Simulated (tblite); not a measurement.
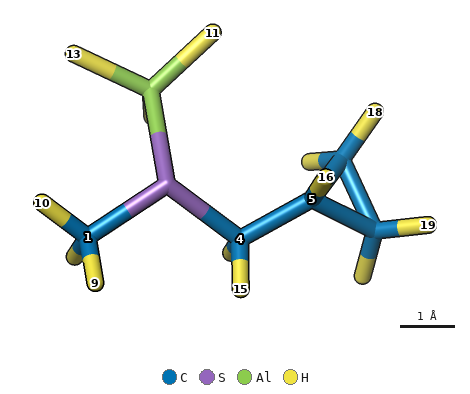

Figure 1. The input geometry (stick view, seen at a tilt; atoms are numbered from 1 in the order of the input). Sticks mark near contacts. Bond lengths as drawn: Al–H 1.59 to 1.61 Å, Al–S 2.22 Å, C–C 1.52 to 1.54 Å, C–H 1.10 to 1.12 Å and C–S 1.77 to 1.79 Å.

# Run report: C$_{5}$H$_{13}$AlS, geometry relaxation (part 1 of 2)

- system: C$_{5}$H$_{13}$AlS, SMILES C[S@+]([AlH3-])CC1CC1
- method: GFN2-xTB geometry optimisation, gas phase (tblite 0.8.0)

It belongs to a series of runs on one base structure; here: H on C replaced by cPr.

## The input
```
{"job": {"kind": "relax", "xc": "GFN2-xTB", "basis": "xTB"}, "charge": 0, "multiplicity": 1}
C     -2.085600    -1.855400    -0.894100
S     -1.082000    -0.918000     0.220000
Al    -2.064700     1.020900     0.687200
C      0.529600    -0.655500    -0.501700
C      1.497100    -0.132100     0.574100
C      1.693700     1.377100     0.590600
C      2.774400     0.481200     0.000500
H     -2.207300    -1.283600    -1.836800
H     -1.609100    -2.833400    -1.102600
H     -3.094800    -2.024300    -0.431900
H     -1.387000     1.680300     1.963400
H     -1.908500     1.998900    -0.565500
H     -3.630200     0.775600     0.978000
H      0.435000     0.024100    -1.363600
H      0.908700    -1.628400    -0.861800
H      1.624600    -0.664400     1.544100
H      1.134100     1.965700    -0.160000
H      1.948800     1.782100     1.594100
H      3.666100     0.366200     0.660200
H      2.852000     0.533800    -1.097200
```

The first line tells a small driver script what to run in tblite; the rest is the geometry in Å.

Hardware: 1 CPU thread, shared host.

Launch command:
```bash
OMP_NUM_THREADS=1 python <driver script> task.json out
```

## Log
```
step      E/eV     max force
  0    -587.80186    3.666
  1    -588.22147    2.588
  2    -588.60379    0.903
  3    -588.67918    0.713
  4    -588.74466    0.410
  5    -588.76927    0.312
  6    -588.78461    0.275
  7    -588.79553    0.202
  8    -588.80433    0.181
  9    -588.81194    0.195
 10    -588.81866    0.182
 11    -588.82569    0.260
 12    -588.83555    0.288
 13    -588.84802    0.257
 14    -588.85862    0.218
 15    -588.86484    0.151
 16    -588.86859    0.139
 17    -588.87228    0.135
 18    -588.87731    0.179
 19    -588.88267    0.174
 20    -588.88728    0.135
 21    -588.89161    0.164
 22    -588.89683    0.187
 23    -588.90337    0.225
 24    -588.91147    0.235
 25    -588.92012    0.259
 26    -588.92786    0.223
 27    -588.93445    0.199
 28    -588.94056    0.216
 29    -588.94582    0.164
 30    -588.94966    0.175
 31    -588.95233    0.120
 32    -588.95479    0.162
 33    -588.95772    0.169
 34    -588.96124    0.172
 35    -588.96512    0.188
 36    -588.96865    0.144
 37    -588.97128    0.159
 38    -588.97313    0.117
 39    -588.97460    0.106
 40    -588.97597    0.086
 41    -588.97725    0.108
 42    -588.97874    0.089
 43    -588.98046    0.096
 44    -588.98249    0.101
 45    -588.98476    0.150
 46    -588.98722    0.154
 47    -588.98963    0.102
 48    -588.99157    0.104
 49    -588.99295    0.099
 50    -588.99422    0.088
 51    -588.99581    0.120
 52    -588.99770    0.108
 53    -588.99932    0.094
 54    -589.00034    0.070
 55    -589.00105    0.065
 56    -589.00191    0.078
 57    -589.00325    0.124
 58    -589.00522    0.157
 59    -589.00784    0.157
 60    -589.01101    0.170
 61    -589.01445    0.176
 62    -589.01733    0.127
 63    -589.01872    0.087
 64    -589.01890    0.076
 65    -589.01959    0.051
 66    -589.01987    0.036
 67    -589.02048    0.041
 68    -589.02084    0.039
 69    -589.02113    0.032
 70    -589.02130    0.037
 71    -589.02149    0.030
 72    -589.02165    0.029
 73    -589.02177    0.022
 74    -589.02186    0.032
 75    -589.02197    0.036
 76    -589.02214    0.043
 77    -589.02236    0.046
 78    -589.02258    0.038
 79    -589.02275    0.028
 80    -589.02288    0.028
 81    -589.02302    0.030
 82    -589.02317    0.033
 83    -589.02331    0.032
 84    -589.02340    0.019
 85    -589.02346    0.016
 86    -589.02351    0.019
 87    -589.02357    0.024
 88    -589.02363    0.025
 89    -589.02369    0.019
 90    -589.02375    0.016
 91    -589.02382    0.017
 92    -589.02388    0.025
 93    -589.02393    0.023
 94    -589.02397    0.015
 95    -589.02400    0.010
 96    -589.02401    0.009
```

## Trajectory as extended XYZ (Å, eV, eV/Å), 24 of the 97 frames kept, from step=0 to step=96
```
20
Properties=species:S:1:pos:R:3:forces:R:3 step=0 energy=-587.80186
C    -2.0856   -1.8554   -0.8941   -0.9270  -0.6720  -1.3700
S    -1.0820   -0.9180    0.2200    0.2080  -1.0280   1.8200
Al   -2.0647    1.0209    0.6872   -1.6580   3.2020   0.6620
C     0.5296   -0.6555   -0.5017    1.2670  -0.4150  -0.1640
C     1.4971   -0.1321    0.5741    0.2910   0.7550  -0.7040
C     1.6937    1.3771    0.5906    0.5320  -0.5530   0.2890
C     2.7744    0.4812    0.0005   -0.4030   0.2390   0.7930
H    -2.2073   -1.2836   -1.8368   -0.0880  -0.4590   0.4170
H    -1.6091   -2.8334   -1.1026   -0.2880   0.5180   0.1220
H    -3.0948   -2.0243   -0.4319    0.9940   0.2730  -0.3110
H    -1.3870    1.6803    1.9634    0.3300  -0.6370  -0.1370
H    -1.9085    1.9989   -0.5655    0.3210  -0.5910  -0.1900
H    -3.6302    0.7756    0.9780    0.4700  -0.6720  -0.2000
H     0.4350    0.0241   -1.3636    0.2270  -0.0410   0.3990
H     0.9087   -1.6284   -0.8618   -0.2260   0.1910   0.0380
H     1.6246   -0.6644    1.5441   -0.5300   0.2580  -1.0860
H     1.1341    1.9657   -0.1600    0.2500  -0.2230   1.0620
H     1.9488    1.7821    1.5941   -0.5910   0.1070  -1.1330
H     3.6661    0.3662    0.6602   -0.6100   0.0260  -1.2140
H     2.8520    0.5338   -1.0972    0.4290  -0.2790   0.9060
20
Properties=species:S:1:pos:R:3:forces:R:3 step=4 energy=-588.74466
C    -2.0895   -1.8629   -0.9246    0.1010   0.0890   0.1480
S    -1.0779   -0.9863    0.3318   -0.0270   0.2290  -0.0900
Al   -2.1816    1.2508    0.7332    0.0900  -0.0490   0.0080
C     0.5626   -0.6755   -0.4906   -0.3810  -0.1520  -0.0120
C     1.5036   -0.1147    0.5298    0.0240   0.0020  -0.0010
C     1.7063    1.3635    0.5968   -0.0750   0.0800  -0.0100
C     2.7679    0.4983    0.0184    0.0880  -0.0310  -0.0710
H    -2.2171   -1.2939   -1.8434    0.1290   0.0360   0.1470
H    -1.6217   -2.8259   -1.1093   -0.0160   0.0560  -0.0790
H    -3.0564   -2.0107   -0.4459    0.0810   0.0350  -0.0570
H    -1.3451    1.6314    1.9702    0.2020  -0.0140   0.1850
H    -1.8740    1.9548   -0.6054    0.1360  -0.0280  -0.3140
H    -3.6100    0.7076    0.9621   -0.1870  -0.2260  -0.0270
H     0.4484    0.0195   -1.3261   -0.1760  -0.0550   0.0990
H     0.9044   -1.6409   -0.8664   -0.0450  -0.0490   0.0350
H     1.5720   -0.6546    1.4574   -0.1290  -0.2440   0.1310
H     1.1386    1.9668   -0.0825   -0.2310   0.2540  -0.0900
H     1.9027    1.8128    1.5482   -0.0920   0.1400   0.2520
H     3.6635    0.3589    0.5862    0.3180  -0.0900   0.0760
H     2.8981    0.5115   -1.0431    0.1910   0.0170  -0.3310
20
Properties=species:S:1:pos:R:3:forces:R:3 step=8 energy=-588.80433
C    -2.0762   -1.8533   -0.9123    0.0490   0.0700   0.0490
S    -1.0876   -0.9612    0.3393   -0.0560   0.0310   0.0910
Al   -2.1800    1.2636    0.7353    0.0490  -0.0840  -0.0570
C     0.5381   -0.6865   -0.4834    0.1050   0.1010   0.0490
C     1.5040   -0.1158    0.5265    0.0210   0.0400  -0.0360
C     1.7025    1.3719    0.5953    0.0360  -0.0850  -0.0370
C     2.7773    0.4991    0.0106   -0.0970   0.0420   0.0240
H    -2.1967   -1.2834   -1.8250    0.0850   0.1560  -0.0340
H    -1.6210   -2.8159   -1.1184    0.1030   0.0070   0.0270
H    -3.0454   -2.0039   -0.4512   -0.0690   0.0120   0.0430
H    -1.3149    1.6234    1.9923    0.0070  -0.0340  -0.0540
H    -1.8514    1.9413   -0.6482    0.0490  -0.1170   0.0080
H    -3.6258    0.6706    0.9547    0.1120  -0.0390  -0.0500
H     0.4185    0.0105   -1.3124   -0.1360  -0.0240  -0.0340
H     0.8909   -1.6497   -0.8601   -0.1330  -0.0090   0.0650
H     1.5493   -0.6791    1.4538    0.0020   0.0530  -0.1070
H     1.1166    1.9914   -0.0756    0.0620  -0.0890   0.0970
H     1.8812    1.8262    1.5611   -0.0500  -0.0780  -0.1090
H     3.6883    0.3489    0.5776   -0.1370   0.0210  -0.0870
H     2.9272    0.5125   -1.0628   -0.0030   0.0260   0.1510
20
Properties=species:S:1:pos:R:3:forces:R:3 step=13 energy=-588.84802
C    -2.0571   -1.8167   -0.8921   -0.0640  -0.0090  -0.0560
S    -1.0993   -0.9383    0.3868    0.0480  -0.1800   0.0870
Al   -2.1534    1.2380    0.7148    0.0350   0.0170   0.0200
C     0.5100   -0.6725   -0.4717   -0.1660  -0.1190  -0.0500
C     1.4992   -0.1143    0.5067   -0.0870  -0.0270   0.0120
C     1.6962    1.3642    0.5932   -0.0720   0.1060   0.0670
C     2.7673    0.5074    0.0055    0.0790  -0.0590  -0.0420
H    -2.1390   -1.2153   -1.7996   -0.0060  -0.0690   0.1940
H    -1.5801   -2.7764   -1.1048   -0.0490   0.2240   0.0600
H    -3.0429   -1.9867   -0.4534    0.1740   0.0720  -0.1450
H    -1.2897    1.6002    1.9779   -0.0260   0.0090  -0.0770
H    -1.8071    1.8724   -0.6815    0.0450  -0.0580  -0.0210
H    -3.5850    0.6213    0.9234    0.0170  -0.0040  -0.0260
H     0.3389   -0.0047   -1.3155    0.0430   0.0270   0.0030
H     0.8196   -1.6575   -0.8237   -0.0030  -0.0130  -0.0640
H     1.5395   -0.6843    1.4230    0.0660  -0.0520   0.1010
H     1.1075    1.9868   -0.0571   -0.0940   0.0750  -0.1810
H     1.8532    1.8101    1.5575    0.0790   0.0120   0.1800
H     3.6740    0.3467    0.5613    0.0690  -0.0160   0.1710
H     2.9432    0.5302   -1.0538   -0.0880   0.0620  -0.2330
20
Properties=species:S:1:pos:R:3:forces:R:3 step=17 energy=-588.87228
C    -2.0458   -1.7892   -0.8778    0.0430   0.0290   0.0730
S    -1.0982   -0.9590    0.4303    0.0590  -0.0510   0.0510
Al   -2.1335    1.2232    0.7029    0.0010  -0.0380  -0.0320
C     0.4788   -0.6769   -0.4667    0.0860  -0.0140   0.0650
C     1.4876   -0.1144    0.4975    0.0360  -0.0030   0.0220
C     1.6851    1.3675    0.5964    0.0090  -0.0360  -0.0340
C     2.7616    0.5083   -0.0024   -0.0790   0.0450   0.0000
H    -2.1094   -1.1754   -1.7681   -0.0020   0.1160  -0.0290
H    -1.5577   -2.7322   -1.0909    0.0200  -0.0920  -0.0700
H    -3.0323   -1.9677   -0.4717   -0.1350   0.0010   0.0110
H    -1.2804    1.5911    1.9562    0.0270   0.0720   0.0260
H    -1.7738    1.8215   -0.7017    0.0500  -0.0310  -0.0570
H    -3.5571    0.5956    0.9007   -0.0520   0.0160  -0.0120
H     0.3009   -0.0102   -1.3141   -0.0060  -0.0240   0.1030
H     0.7799   -1.6649   -0.8175    0.0620   0.0060  -0.0960
H     1.5463   -0.6893    1.4147    0.0160   0.0090  -0.0110
H     1.0960    1.9886   -0.0669    0.0420  -0.0120   0.0640
H     1.8497    1.7987    1.5734   -0.0100  -0.0150  -0.0880
H     3.6643    0.3448    0.5725   -0.1060   0.0030  -0.0700
H     2.9328    0.5506   -1.0699   -0.0620   0.0190   0.0830
20
Properties=species:S:1:pos:R:3:forces:R:3 step=21 energy=-588.89161
C    -2.0348   -1.7631   -0.8543   -0.0700  -0.0410  -0.0860
S    -1.0797   -1.0013    0.4868   -0.0020  -0.0340  -0.0750
Al   -2.1104    1.1966    0.6834    0.0110  -0.0130  -0.0040
C     0.4724   -0.6942   -0.4465   -0.0670  -0.0240  -0.0290
C     1.4830   -0.1187    0.4993   -0.0070  -0.0570  -0.0200
C     1.6713    1.3660    0.5950   -0.0790  -0.0460   0.0640
C     2.7400    0.5174   -0.0119    0.0400  -0.0410   0.0070
H    -2.0800   -1.1110   -1.7249    0.0560   0.0460   0.0840
H    -1.5425   -2.7016   -1.0991   -0.1180   0.0160  -0.0610
H    -3.0437   -1.9446   -0.4944    0.0680  -0.0110   0.0640
H    -1.2649    1.6089    1.9417   -0.0470   0.0400  -0.0610
H    -1.7247    1.7615   -0.7412    0.0170  -0.0900   0.0320
H    -3.5508    0.5777    0.8747    0.0510   0.0590  -0.0280
H     0.2633   -0.0196   -1.2777   -0.0530   0.0700   0.0440
H     0.7676   -1.6687   -0.8442    0.1070   0.0350   0.0670
H     1.5607   -0.6960    1.4126    0.0300   0.0290   0.0390
H     1.0901    1.9934   -0.0646   -0.0740   0.0020   0.0380
H     1.8457    1.7868    1.5706   -0.0220   0.0770   0.0340
H     3.6310    0.3434    0.5671    0.1510   0.0250  -0.0580
H     2.9013    0.5776   -1.0754    0.0070  -0.0400  -0.0530
20
Properties=species:S:1:pos:R:3:forces:R:3 step=25 energy=-588.92012
C    -2.0382   -1.7413   -0.8450    0.0640   0.0540   0.0470
S    -1.0570   -1.0751    0.5306   -0.1010  -0.1010   0.0060
Al   -2.0780    1.1576    0.6569    0.0590   0.0200   0.0130
C     0.4586   -0.7199   -0.4255    0.1370   0.1100   0.0380
C     1.4807   -0.1383    0.5042    0.0210   0.1550   0.1500
C     1.6378    1.3483    0.6092    0.2120   0.1400  -0.0500
C     2.7191    0.5202   -0.0215    0.0170   0.0390  -0.0190
H    -2.0332   -1.0104   -1.6531   -0.1100  -0.0940   0.0070
H    -1.5693   -2.6755   -1.1439   -0.1000   0.0410  -0.1060
H    -3.0503   -1.9216   -0.4948    0.0470   0.0480   0.0030
H    -1.2645    1.6531    1.9035   -0.0410  -0.0170  -0.0520
H    -1.6577    1.6554   -0.7799    0.0180  -0.0860  -0.0190
H    -3.5315    0.5840    0.8340    0.0230   0.0050  -0.0150
H     0.2035   -0.0064   -1.2104   -0.0020  -0.0170  -0.0590
H     0.8013   -1.6605   -0.8636   -0.0620   0.0040   0.0290
H     1.5907   -0.6951    1.4254   -0.0180  -0.0990   0.0240
H     1.0592    1.9918   -0.0404   -0.1090  -0.1330   0.0050
H     1.8319    1.7960    1.5709   -0.0360  -0.0850   0.0660
H     3.6337    0.3543    0.5295   -0.0070   0.0630  -0.0660
H     2.8578    0.5941   -1.0893   -0.0140  -0.0460  -0.0020
20
Properties=species:S:1:pos:R:3:forces:R:3 step=29 energy=-588.94582
C    -2.0358   -1.7203   -0.8348   -0.0520  -0.0220  -0.0360
S    -1.0443   -1.1464    0.5614    0.1350   0.0920   0.0120
Al   -2.0437    1.1263    0.6353   -0.0250  -0.0600  -0.0510
C     0.4648   -0.7194   -0.3977   -0.0690  -0.0140   0.0650
C     1.4858   -0.1302    0.5316    0.0540  -0.0670  -0.0610
C     1.6438    1.3578    0.6170   -0.1220  -0.0550   0.0740
C     2.7093    0.5309   -0.0319    0.0100   0.0410   0.0020
H    -2.0229   -0.9480   -1.5996   -0.1200   0.0100  -0.0830
H    -1.6130   -2.6489   -1.2057    0.0220   0.0060  -0.0470
H    -3.0485   -1.8932   -0.4891   -0.0550   0.0400   0.0440
H    -1.2728    1.6857    1.8637    0.0540  -0.0130   0.0450
H    -1.6019    1.5525   -0.8129    0.0310  -0.0380  -0.0710
H    -3.5089    0.5933    0.7991   -0.0050  -0.0310  -0.0020
H     0.1621   -0.0015   -1.1662    0.0960  -0.0470   0.0290
H     0.8171   -1.6447   -0.8649   -0.0400   0.0660   0.0740
H     1.6118   -0.7091    1.4403    0.0080   0.0450  -0.0210
H     1.0112    1.9624   -0.0195   -0.0050  -0.0100   0.0190
H     1.8187    1.7914    1.5874    0.0910   0.0390   0.0140
H     3.6425    0.3784    0.4868    0.0300   0.0470   0.0210
H     2.8194    0.5935   -1.1033   -0.0390  -0.0290  -0.0260
20
Properties=species:S:1:pos:R:3:forces:R:3 step=33 energy=-588.95772
C    -2.0449   -1.7164   -0.8393   -0.0030   0.0620   0.0250
S    -1.0321   -1.1542    0.5620   -0.1560  -0.0040  -0.0640
Al   -2.0361    1.1097    0.6227    0.0260   0.0400   0.0060
C     0.4682   -0.7165   -0.3819    0.0690  -0.0210  -0.0520
C     1.4982   -0.1339    0.5390   -0.0280   0.0130   0.0670
C     1.6352    1.3534    0.6306    0.0750   0.0220  -0.0380
C     2.7088    0.5416   -0.0339   -0.0400  -0.0190   0.0010
H    -2.0542   -0.9391   -1.6023   -0.0450   0.0170   0.0070
H    -1.6313   -2.6408   -1.2359   -0.0090   0.0580   0.0520
H    -3.0543   -1.8793   -0.4738    0.0190  -0.0230   0.0280
H    -1.2698    1.6910    1.8575    0.0090  -0.0610  -0.0470
H    -1.5841    1.5169   -0.8337    0.0090  -0.0360  -0.0290
H    -3.5059    0.5938    0.7909   -0.0020  -0.0460  -0.0100
H     0.1755   -0.0028   -1.1534    0.0330   0.0560  -0.0230
H     0.8215   -1.6335   -0.8511    0.0330  -0.1280  -0.0180
H     1.6227   -0.7083    1.4471    0.0630  -0.0360   0.0500
H     0.9921    1.9472   -0.0061   -0.0060   0.0190   0.0690
H     1.8337    1.7966    1.5944    0.0170  -0.0070  -0.0470
H     3.6520    0.4009    0.4743   -0.0490   0.0540  -0.0160
H     2.7998    0.5844   -1.1098   -0.0150   0.0440   0.0390
20
Properties=species:S:1:pos:R:3:forces:R:3 step=38 energy=-588.97313
C    -2.0663   -1.6840   -0.8400   -0.0350  -0.0120  -0.0290
S    -1.0417   -1.1634    0.5582    0.0700   0.0630   0.0020
Al   -2.0156    1.0905    0.5936   -0.0330  -0.0050  -0.0520
C     0.4808   -0.7291   -0.3658    0.0130  -0.0250   0.0350
C     1.5060   -0.1420    0.5642    0.0270  -0.0060  -0.0200
C     1.6308    1.3501    0.6448   -0.0690  -0.0110   0.0400
C     2.6926    0.5514   -0.0396    0.0170   0.0030  -0.0160
H    -2.1075   -0.8951   -1.5919   -0.0030   0.0270   0.0640
H    -1.6539   -2.5971   -1.2616   -0.0240   0.0290   0.0130
H    -3.0619   -1.8631   -0.4463   -0.0210  -0.0470  -0.0190
H    -1.2543    1.6762    1.8254    0.0140  -0.0190  -0.0380
H    -1.5420    1.4328   -0.8823   -0.0410   0.0420   0.0380
H    -3.4903    0.5708    0.7651    0.0330   0.0150  -0.0220
H     0.2003    0.0017   -1.1307    0.0500  -0.1050   0.0130
H     0.8287   -1.6542   -0.8331    0.0200   0.0450   0.0280
H     1.6640   -0.7183    1.4680   -0.0080  -0.0050  -0.0270
H     0.9561    1.9363    0.0371   -0.0360   0.0360  -0.0070
H     1.8630    1.8018    1.5947   -0.0140  -0.0040   0.0580
H     3.6472    0.4515    0.4514    0.0350  -0.0340  -0.0020
H     2.7590    0.5938   -1.1144    0.0050   0.0130  -0.0590
20
Properties=species:S:1:pos:R:3:forces:R:3 step=42 energy=-588.97874
C    -2.0779   -1.6744   -0.8384    0.0440   0.0100   0.0650
S    -1.0387   -1.1535    0.5570   -0.0620  -0.0620   0.0130
Al   -2.0174    1.0899    0.5779    0.0310  -0.0010   0.0230
C     0.4907   -0.7381   -0.3567   -0.0080   0.0040  -0.0310
C     1.5128   -0.1440    0.5691    0.0070   0.0010  -0.0160
C     1.6232    1.3492    0.6528    0.0430  -0.0060  -0.0110
C     2.6896    0.5575   -0.0438   -0.0110   0.0530   0.0110
H    -2.1263   -0.8758   -1.5793   -0.0220   0.0000   0.0380
H    -1.6631   -2.5825   -1.2649    0.0200   0.0180  -0.0340
H    -3.0693   -1.8720   -0.4420    0.0060   0.0120   0.0100
H    -1.2463    1.6647    1.8072    0.0050   0.0110  -0.0180
H    -1.5421    1.4246   -0.8894   -0.0200   0.0670  -0.0440
H    -3.4821    0.5660    0.7538   -0.0440   0.0040  -0.0190
H     0.2211   -0.0164   -1.1283   -0.0040   0.0130  -0.0760
H     0.8396   -1.6600   -0.8233    0.0410  -0.0620   0.0450
H     1.6752   -0.7242    1.4693    0.0220   0.0140  -0.0080
H     0.9412    1.9404    0.0524    0.0250  -0.0540   0.0410
H     1.8654    1.7997    1.6032   -0.0390  -0.0360  -0.0060
H     3.6491    0.4584    0.4423   -0.0210   0.0010  -0.0350
H     2.7503    0.6012   -1.1220   -0.0140   0.0130   0.0520
20
Properties=species:S:1:pos:R:3:forces:R:3 step=46 energy=-588.98722
C    -2.0893   -1.6507   -0.8189   -0.0350  -0.0350  -0.0710
S    -1.0400   -1.1655    0.5719    0.1510   0.0030  -0.0310
Al   -2.0039    1.0763    0.5467   -0.0390   0.0250  -0.0310
C     0.5032   -0.7564   -0.3454   -0.0200  -0.0400  -0.0170
C     1.5249   -0.1490    0.5731   -0.0590  -0.0050  -0.0010
C     1.6142    1.3438    0.6712   -0.0040   0.0030   0.0140
C     2.6795    0.5818   -0.0507    0.0040  -0.1200   0.0070
H    -2.1620   -0.8245   -1.5273   -0.0030   0.0140  -0.0040
H    -1.6743   -2.5362   -1.2897    0.0490   0.0080  -0.0360
H    -3.0782   -1.8765   -0.4308    0.0230   0.0070   0.0830
H    -1.2274    1.6546    1.7621    0.0160   0.0470   0.0550
H    -1.5360    1.4117   -0.9257   -0.0040   0.0440  -0.0200
H    -3.4749    0.5577    0.7173   -0.0140   0.0180  -0.0130
H     0.2459   -0.0505   -1.1392   -0.0410  -0.0460   0.0250
H     0.8673   -1.6868   -0.7867   -0.0460  -0.0330   0.0470
H     1.7089   -0.7307    1.4682    0.0270  -0.0010  -0.0240
H     0.9123    1.9284    0.0920   -0.0210   0.0000  -0.0250
H     1.8570    1.7825    1.6250    0.0000   0.0000   0.0420
H     3.6478    0.4756    0.4119    0.0330   0.0510   0.0160
H     2.7199    0.6250   -1.1281   -0.0180   0.0620  -0.0150
```

The GFN2-xTB geometry optimisation behind this (20 atoms in its input) took 2.4 s on one thread of Intel Xeon at 2.5 GHz, with a peak memory of 0.18 GiB. The machine was shared, so the time is rough.
